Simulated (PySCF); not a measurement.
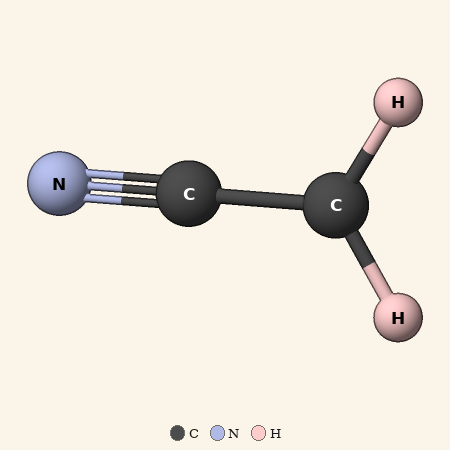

State: charge −1, singlet. Computed geometry: GFN2-xTB optimisation. No frequency run is at hand to confirm it as a minimum. Level of theory: ωB97X-D/def2-SVPD, gas phase (PySCF 2.14.0).

Q: Give the mean static polarisability at this level.

A: 42.2 bohr³.

Q: What is the HOMO energy (Kohn–Sham orbital)?

A: −1.00 eV.

Timing: the TDDFT wB97X-D/def2-SVPD run behind this (5 atoms in its input) took 2.4 s of wall time on one thread (processor not recorded).
